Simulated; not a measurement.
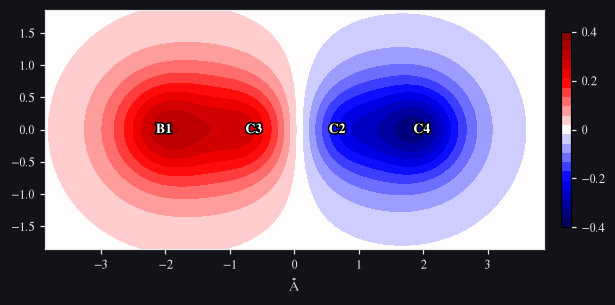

Figure. C3B (quartet). The HOMO (α) on a plane 0.8 Å above a plane that holds the molecular axis (values in Å⁻³ᐟ²; the overall sign is arbitrary).

Geometry: PBE-D4/def2-TZVP.

These are results of an electronic-structure code, UKS PBE0-D4/def2-TZVP, not measurements.

Input file:

```
crystal:
  periodic: [false, false, false]
  atoms:
    - {symbol: B, position_ang: [-0.331663, -0.858146, -1.798584]}
    - {symbol: C, position_ang: [0.109363, 0.282993, 0.593108]}
    - {symbol: C, position_ang: [-0.102878, -0.265856, -0.557355]}
    - {symbol: C, position_ang: [0.325178, 0.841008, 1.762832]}
basis:
  gaussian: {orbitals: def2-TZVP, initial_orbitals: start.molden}
magnetization: {spin_polarized: true, initial_magnetization: 3}
hamiltonian: {xc: pbe0, dispersion: d4}
output: {orbitals: {seedname: orbitals}}
```

Run with:

```sh
dft run in.yaml --threads 4 --pin off --events-out ev --progress --plain --max-ram 3916MiB
```

> What is the character of this orbital?

Its weight (Hirshfeld) is mainly on C4 (about 30 %), B1 (about 30 %), C3 (about 20 %) and C2 (about 15 %). It is one of a degenerate set, so its orientation is arbitrary. Its energy is −7.82 eV.

The PBE0-D4/def2-TZVP single point behind this (4 atoms in its input) needed 1.7 s (wall time) on 4 threads of Arm Neoverse V1. The host was shared with other jobs. The program was a development build.
